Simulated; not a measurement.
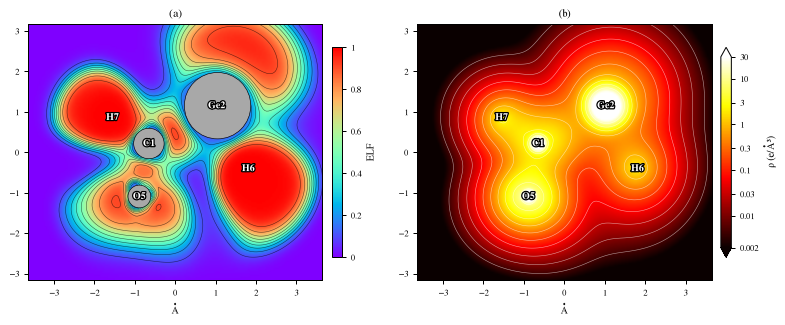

*CH$_{2}$GeKLiO. (a) electron localisation function; (b) total electron density on the plane of atoms Ge2, C1 and H7. Grey discs cover the atomic cores in the ELF map.*

Geometry: B3LYP-D3(BJ)/def2-SVP.

The calculation used isolated molecule in a Gaussian basis; Kohn-Sham density functional theory, functional PBE0.

```xyz
7

C     0.3496    2.4909    1.5904
Ge   -1.1062    1.2189    1.4298
K     2.1072    0.3485    1.1564
Li    0.0176    2.5785   -0.4254
O     1.3567    2.7230    0.7485
H    -0.4126    0.7585   -0.0892
H     0.3121    3.1629    2.4800
```

What does the map show?

Atoms in the plane: C, Ge, O and H.
C–O (1.33 Å): the density is about 2.5 e/Å³ at the midpoint; the ELF peaks at about 0.85 between the atoms; a polar covalent bond.
C–Ge (1.94 Å): ρ is about 0.84 e/Å³ halfway; the ELF peaks at about 0.90 in the valence shell of C, 0.7 Å from its nucleus, and is about 0.55 at the midpoint.
C–H (1.12 Å): ρ at the midpoint is about 1.9 e/Å³; the ELF climbs to about 1 towards the hydrogen, as it does in any bond to H (a covalent bond by its length).

The run behind this (7 atoms in its input) took 9.3 s of wall time on 2 threads of Arm Neoverse V1. The command was `dft run input.yaml --threads 2 --pin off --max-ram 4350MiB --events-out events.jsonl --progress --plain --runs-dir runs`. The host was shared, and the program was a development build.
